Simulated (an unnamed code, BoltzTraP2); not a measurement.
## LiTlI2 (invented, alpha-NaFeO2 type): deformation potentials from strained cells

Wanted: volume and shear deformation potentials of LiTlI2 (invented, alpha-NaFeO2 type), with elastic constants from the same runs. The cell was relaxed beforehand at this level; its volume lies 11.4 % under that of the starting entry.

Program: the unnamed code. Level of theory: DFT PBEsol, scalar-relativistic, plane waves, PAW. Results are calculated unless marked as measured.

## 1. The structure

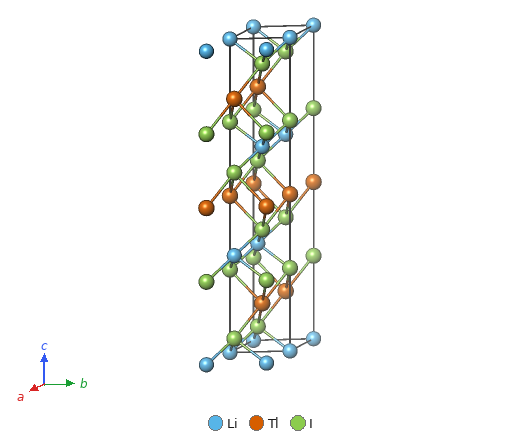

Start, viewed slightly off an axis; lithium blue, thallium orange, iodine green. 2×1×1 cells are drawn. This picture shows the conventional cell, with its axes. Bonds to atoms that aren't drawn are left out. Some periodic images of atoms are drawn too.

## 2. Tighter thresholds

The runs that follow take small differences, which need a base closer to rest than an ordinary relaxation gives.

Input file input.yaml:

```yaml
crystal:
  lattice:
    - [2.2016069036, 1.2710983384, 7.7859399732]
    - [-2.2016069036, 1.2710983384, 7.7859399732]
    - [0.0, -2.5421966769, 7.7859399732]
  atoms:
    - { symbol: Li, position: [1.0, 0.0, 0.0] }
    - { symbol: Tl, position: [0.5, 0.5, 0.5] }
    - { symbol: I, position: [0.2645724677, 0.2645724677, 0.2645724677] }
    - { symbol: I, position: [0.7354275323, 0.7354275323, 0.7354275323] }
kpoints:
  mp_grid: { grid: [9, 9, 9] }
hamiltonian:
  xc: pbesol
scf:
  occupations: { method: fixed }
output:
  forces: true
  stress: true
  eigenvalues: true
relax:
  adjacent_minimum: "off"
  f_tol: 0.001
  max_steps: 60
  cell: { stress_tol: 0.01 }
```

Started as:

```bash
$ dft run input.yaml --threads 2 --pin off --max-ram 5120MiB --backend cpu --events-out ev --progress --plain --runs-dir out
```

Numbers of over 12 decimals in the logs are rounded to 6 here.

The program printed:

```text
[...]
cell:  # Å, volume = 130.7938 Å³
    - [2.202510, 1.271620, 7.783246]
    - [-2.202510, 1.271620, 7.783246]
    - [0, -2.543239, 7.783246]
  atoms:
    - { symbol: Li, position: [1.0, 5.551115123125783e-17, 0.0] }
    - { symbol: Tl, position: [0.5, 0.5, 0.500000] }
    - { symbol: I, position: [0.264626, 0.264626, 0.264626] }
    - { symbol: I, position: [0.735374, 0.735374, 0.735374] }
[key lines of the parts left out:]
SCF converged after 6 iterations
Free energy (F): -26366.771290 eV
Fermi energy:    5.719393 eV
P = ⅓ Tr σ = 0.0029 GPa (0.029 kbar)
```

Wall time 16 s (2 threads of AMD EPYC 9R45, shared host); peak memory 0.61 GiB; 30 s of CPU time.

Little changed from the start: no atom moved by 0.005 Å and no cell edge by 0.1 %.

This step gave:

```yaml
free_energy: -26366.7713 eV
pressure: 0.002949 GPa
energy_per_atom: -6591.6928 eV
volume_per_atom: 32.70 Å³
vbm_k: 0.4444, 0.4444, 0.4444
cbm_k: 0, 0.4444, 0.4444
gap_on_the_ground_state_mesh: 1.793 eV
direct_gap_on_the_ground_state_mesh: 2.592 eV
```

## 3. Effective masses

The curvature is taken from levels at small steps around each extremum, in 13 directions and at two step lengths.

Input file input.yaml:

```yaml
crystal:
  lattice:
    - [2.2025097593, 1.2716196024, 7.7832455495]
    - [-2.2025097593, 1.2716196024, 7.7832455495]
    - [0.0, -2.5432392049, 7.7832455495]
  atoms:
    - { symbol: Li, position: [1.0, 0.0, 0.0] }
    - { symbol: Tl, position: [0.5, 0.5, 0.5] }
    - { symbol: I, position: [0.2646264115, 0.2646264115, 0.2646264115] }
    - { symbol: I, position: [0.7353735885, 0.7353735885, 0.7353735885] }
kpoints:
  mp_grid: { grid: [9, 9, 9] }
hamiltonian:
  xc: pbesol
scf:
  occupations: { method: gaussian, width: 0.01 }
  n_extra_bands: 10
output:
  eigenvalues: true
  eigenstates:
    kpoints:
      - [0.0, -0.5, -0.5]
      - [0.002804323, -0.502804323, -0.5]
      - [0.001619076, -0.498380924, -0.503238153]
      - [0.009909936, -0.490090064, -0.490090064]
      - [0.003127815, -0.500838096, -0.50228972]
      - [0.000838096, -0.503127815, -0.49771028]
      - [0.008990338, -0.494975573, -0.492992617]
      - [-0.005024427, -0.508990338, -0.507007383]
      [... 151 more points cut here ...]
checkpoint:
  read: start.run
  write: ck
  compress: false
  write_wavefunctions: false
  write_every: 100000
```

The program printed:

```text
Warning: checkpoint.read: basis.xc_grid differs: saved 2, current 1 (points along each axis for each point of the dense box; where the key is left out runs that use forces, runs that use the stress, dielectric runs by a finite field, finite-displacement phonons, runs of phonons.displacement_patterns under a GGA or a meta-GGA, phonons by method: dfpt, dielectric runs by the response, runs on support functions, runs on [...]
[...]
--- Band table (eV; the first three rows and the last of 85) ---
  k-point 0: bands = [... 21 lower, 4.3939, 4.3939, 4.5245, 4.5245, 8.6027, 9.9494, 9.9494, 10.7796, ... 6 higher]
  k-point 1: bands = [... 21 lower, 4.2816, 4.3241, 4.4869, 4.8413, 8.9248, 9.4490, 10.0427, 11.2823, ... 6 higher]
  k-point 2: bands = [... 21 lower, 4.0610, 4.2167, 4.3517, 4.9890, 8.8047, 9.1847, 10.1546, 11.0835, ... 6 higher]
  k-point 84: bands = [... 21 lower, 4.1696, 4.3069, 4.6112, 5.5816, 8.6919, 9.7923, 10.2067, 10.2354, ... 6 higher]
[key lines of the parts left out:]
SCF converged after 3 iterations
Free energy (F): -26366.771306 eV
Fermi energy:    6.615860 eV
```

It took 8.7 s on 2 threads; peak memory 0.64 GiB.

Numbers from this step:

| Property | Result |
| --- | --- |
| gap | 1.714 eV |
| least direct gap at the extrema | 2.542 eV |

Principal masses from central differences at 0.008 and 0.03 1/Å; none where several bands meet, where no mass tensor could be fitted or where the gap at the point is too small for a parabola. Band extrema:

```tsv
band	point	k1	k2	k3	valleys in the zone	degeneracy	E - E_VBM (eV)	direct gap there (eV)	m1 (m_e)	m2 (m_e)	m3 (m_e)	DOS mass of one valley (m_e)	conductivity mass (m_e)	non-parabolicity (1/eV)
conduction	F	0	-0.5	-0.5	3	1	1.714	3.058	0.201	0.384	0.84	0.402	0.342	-
conduction	T	-0.5	-0.5	-0.5	1	1	2.542	2.542	0.264	0.264	0.481	0.322	0.311	-
valence	T	-0.5	-0.5	-0.5	1	1	0	2.542	0.215	0.816	0.816	0.523	0.423	-
```

The refined gap is 1.714 eV, 79 meV under the value on the ground-state mesh, which misses an extremum. Spin–orbit coupling is left out, and with these heavy atoms it can move the edges and change the masses.

## 4. Strained cell: uniform, +0.5 %

Uniform scaling of the cell gives the volume potentials and the stiffness against it.

The cell differs from the one that the last finished run ended in (a 8.188 → 8.229 Å, b 8.188 → 8.229 Å, c 8.188 → 8.229 Å).

Input file input.yaml:

```yaml
crystal:
  lattice:
    - [2.2135223081, 1.2779777004, 7.8221617772]
    - [-2.2135223081, 1.2779777004, 7.8221617772]
    - [0.0, -2.5559554009, 7.8221617772]
  atoms:
    - { symbol: Li, position: [1.0, 0.0, 0.0] }
    - { symbol: Tl, position: [0.5, 0.5, 0.5] }
    - { symbol: I, position: [0.2646264115, 0.2646264115, 0.2646264115] }
    - { symbol: I, position: [0.7353735885, 0.7353735885, 0.7353735885] }
kpoints:
  mp_grid: { grid: [6, 6, 6] }
hamiltonian:
  xc: pbesol
scf:
  occupations: { method: gaussian, width: 0.01 }
  n_extra_bands: 7
output:
  forces: true
  stress: true
  eigenvalues: true
  eigenstates:
    kpoints: [[0.0, 0.5, 0.5], [0.5, 0.0, 0.5], [0.5, 0.5, 0.0], [0.5, 0.5, 0.5]]
  write_potential: true
  volumetric_format: npy
relax:
  adjacent_minimum: "off"
  f_tol: 0.002
  max_steps: 30
```

The program printed:

```text
[...]
--- Relaxed structure (3 steps of the walk, 3 accepted, 0 SCFs on fresh bases) ---
  F+E_penalty+E_count = -26366.76912953 eV   max|allowed force component| = 2.432e-5 eV/Å
  atoms:
    - { symbol: Li, position: [1.0, 5.551115123125783e-17, 0.0] }
    - { symbol: Tl, position: [0.5, 0.5, 0.5] }
    - { symbol: I, position: [0.264462, 0.264462, 0.264462] }
    - { symbol: I, position: [0.735538, 0.735538, 0.735538] }
[key lines of the parts left out:]
SCF converged after 4 iterations
Free energy (F): -26366.769130 eV
Fermi energy:    6.431731 eV
P = ⅓ Tr σ = -0.2875 GPa (-2.875 kbar)
```

Elapsed: 5.3 s, on 2 threads; peak memory 0.5 GiB.

No atom moved by 0.005 Å in the relaxation.

From the run's Fermi level; bands 1 to 25 are filled. Levels at the listed points:

```tsv
k1	k2	k3	band 23 (eV)	band 24 (eV)	band 25 (eV)	band 26 (eV)	band 27 (eV)	band 28 (eV)
0	0.5	0.5	-3.082	-2.305	-2.179	0.8852	2.644	2.788
0.5	0	0.5	-3.082	-2.305	-2.179	0.8852	2.644	2.788
0.5	0.5	0	-3.082	-2.305	-2.179	0.8852	2.644	2.788
0.5	0.5	0.5	-1.985	-1.985	-0.8851	1.671	3.269	3.711
```

The pressure is -0.29 GPa.

## 5. Strained cell: uniform, -0.5 %

The opposite sign, so that central differences cancel the even orders.

The cell differs from the one that the last finished run ended in (a 8.229 → 8.147 Å, b 8.229 → 8.147 Å, c 8.229 → 8.147 Å).

Changes to input.yaml since step 4:

```diff
@@ -2,5 +2,5 @@
   lattice:
-    - [2.2135223081, 1.2779777004, 7.8221617772]
-    - [-2.2135223081, 1.2779777004, 7.8221617772]
-    - [0.0, -2.5559554009, 7.8221617772]
+    - [2.1914972105, 1.2652615044, 7.7443293217]
+    - [-2.1914972105, 1.2652615044, 7.7443293217]
+    - [0.0, -2.5305230088, 7.7443293217]
   atoms:
```

The program printed:

```text
[...]
Crystal: 4 atoms, lattice volume = 128.842 Å³
Basis set: ecut = 420 eV, 2539 PW (Γ), FFT grids on a1−a2, a2, −a2+a3, exchange–correlation on 60×120×60 points (8 copies of the dense FFT grid, shifted against one another)
Bands: 32, of which v1, the nominal top of the filled ones, is band 25 counted from 1 (24 counted from 0)
Symmetry: 12 space group operations
[...]
--- Relaxed structure (3 steps of the walk, 3 accepted, 0 SCFs on fresh bases) ---
  F+E_penalty+E_count = -26366.76889743 eV   max|allowed force component| = 2.253e-5 eV/Å
  atoms:
    - { symbol: Li, position: [1.0, 5.551115123125783e-17, 0.0] }
    - { symbol: Tl, position: [0.5, 0.5, 0.5] }
    - { symbol: I, position: [0.264778, 0.264778, 0.264778] }
    - { symbol: I, position: [0.735222, 0.735222, 0.735222] }
[key lines of the parts left out:]
SCF converged after 4 iterations
Free energy (F): -26366.768897 eV
Fermi energy:    6.796028 eV
P = ⅓ Tr σ = 0.3229 GPa (3.229 kbar)
```

The job ended after 5.4 s (2 threads; peak memory 0.5 GiB; 10 s of CPU time).

No atom moved by 0.005 Å in the relaxation.

From the run's Fermi level; bands 1 to 25 are filled. Levels at the listed points:

```tsv
k1	k2	k3	band 23 (eV)	band 24 (eV)	band 25 (eV)	band 26 (eV)	band 27 (eV)	band 28 (eV)
0	0.5	0.5	-3.186	-2.351	-2.223	0.8281	2.619	2.77
0.5	0	0.5	-3.186	-2.351	-2.223	0.8281	2.619	2.77
0.5	0.5	0	-3.186	-2.351	-2.223	0.8281	2.619	2.77
0.5	0.5	0.5	-2.021	-2.021	-0.828	1.698	3.218	3.745
```

The pressure is 0.32 GPa.

## 6. Strained cell: along x, +0.5 %

A stretch along x gives the potentials and stresses for that axis.

The cell differs from the one that the last finished run ended in (a 8.147 → 8.191 Å, b 8.147 → 8.191 Å, c 8.147 → 8.188 Å).

Changes to input.yaml since step 5:

```diff
@@ -2,5 +2,5 @@
   lattice:
-    - [2.1914972105, 1.2652615044, 7.7443293217]
-    - [-2.1914972105, 1.2652615044, 7.7443293217]
-    - [0.0, -2.5305230088, 7.7443293217]
+    - [2.2135223081, 1.2716196024, 7.7832455495]
+    - [-2.2135223081, 1.2716196024, 7.7832455495]
+    - [0.0, -2.5432392049, 7.7832455495]
   atoms:
```

The program printed:

```text
[...]
Crystal: 4 atoms, lattice volume = 131.448 Å³
Basis set: ecut = 420 eV, 2595 PW (Γ), FFT grids on a1−a2, a2, −a2+a3, exchange–correlation on 60×120×60 points (8 copies of the dense FFT grid, shifted against one another)
Bands: 32, of which v1, the nominal top of the filled ones, is band 25 counted from 1 (24 counted from 0)
Symmetry: 4 space group operations
[...]
--- Relaxed structure (2 steps of the walk, 2 accepted, 0 SCFs on fresh bases) ---
  F+E_penalty+E_count = -26366.77064749 eV   max|allowed force component| = 1.919e-3 eV/Å
  atoms:
    - { symbol: Li, position: [1.0, 0.0, -5.551115123125783e-17] }
    - { symbol: Tl, position: [0.5, 0.5, 0.500000] }
    - { symbol: I, position: [0.264152, 0.264152, 0.265322] }
    - { symbol: I, position: [0.735848, 0.735848, 0.734678] }
[key lines of the parts left out:]
SCF converged after 5 iterations
Free energy (F): -26366.770647 eV
Fermi energy:    6.555684 eV
P = ⅓ Tr σ = -0.0842 GPa (-0.842 kbar)
```

Elapsed: 7.4 s, on 2 threads; peak memory 0.58 GiB.

No atom moved by 0.005 Å in the relaxation.

From the run's Fermi level; bands 1 to 25 are filled. Levels at the listed points:

```tsv
k1	k2	k3	band 23 (eV)	band 24 (eV)	band 25 (eV)	band 26 (eV)	band 27 (eV)	band 28 (eV)
0	0.5	0.5	-3.118	-2.321	-2.194	0.876	2.643	2.791
0.5	0	0.5	-3.118	-2.321	-2.194	0.876	2.643	2.791
0.5	0.5	0	-3.144	-2.323	-2.213	0.8668	2.623	2.748
0.5	0.5	0.5	-2.011	-2.003	-0.8668	1.671	3.245	3.694
```

## 7. Strained cell: along x, -0.5 %

The opposite sign, so that central differences cancel the even orders.

The cell differs from the one that the last finished run ended in (γ 31.4 → 31.1°; other edges change by under 0.2 %).

Changes to input.yaml since step 6:

```diff
@@ -2,4 +2,4 @@
   lattice:
-    - [2.2135223081, 1.2716196024, 7.7832455495]
-    - [-2.2135223081, 1.2716196024, 7.7832455495]
+    - [2.1914972105, 1.2716196024, 7.7832455495]
+    - [-2.1914972105, 1.2716196024, 7.7832455495]
     - [0.0, -2.5432392049, 7.7832455495]
```

The program printed:

```text
[...]
Crystal: 4 atoms, lattice volume = 130.140 Å³
Basis set: ecut = 420 eV, 2575 PW (Γ), FFT grids on a1−a2, a2, −a2+a3, exchange–correlation on 60×120×60 points (8 copies of the dense FFT grid, shifted against one another)
Bands: 32, of which v1, the nominal top of the filled ones, is band 25 counted from 1 (24 counted from 0)
Symmetry: 4 space group operations
[...]
--- Relaxed structure (2 steps of the walk, 2 accepted, 0 SCFs on fresh bases) ---
  F+E_penalty+E_count = -26366.77055976 eV   max|allowed force component| = 1.789e-3 eV/Å
  atoms:
    - { symbol: Li, position: [1.0, 0.0, 0.0] }
    - { symbol: Tl, position: [0.500000, 0.500000, 0.500000] }
    - { symbol: I, position: [0.265092, 0.265092, 0.263911] }
    - { symbol: I, position: [0.734908, 0.734908, 0.736089] }
[key lines of the parts left out:]
SCF converged after 5 iterations
Free energy (F): -26366.770560 eV
Fermi energy:    6.663599 eV
P = ⅓ Tr σ = 0.0988 GPa (0.988 kbar)
```

Run time: 7.3 s. Hardware: 2 threads; peak memory 0.58 GiB; 14 s of CPU time.

No atom moved by 0.005 Å in the relaxation.

From the run's Fermi level; bands 1 to 25 are filled. Levels at the listed points:

```tsv
k1	k2	k3	band 23 (eV)	band 24 (eV)	band 25 (eV)	band 26 (eV)	band 27 (eV)	band 28 (eV)
0	0.5	0.5	-3.142	-2.329	-2.203	0.8427	2.626	2.773
0.5	0	0.5	-3.142	-2.329	-2.203	0.8427	2.626	2.773
0.5	0.5	0	-3.116	-2.328	-2.183	0.8519	2.647	2.817
0.5	0.5	0.5	-1.998	-1.989	-0.8427	1.703	3.248	3.736
```

(Continued in part 2 of 2.)

[Launcher and loader lines and one remark on files are left out of these logs.]

[Logs are printed without paths, hosts, clocks, repeated set-up lines and the standing remarks that a program may print on its own settings, such as how far it seeks lower states.]

[Hosts, paths, dates, database ids (printed as entryN), source tags and the programs' standing remarks are cut or masked in the printed files.]
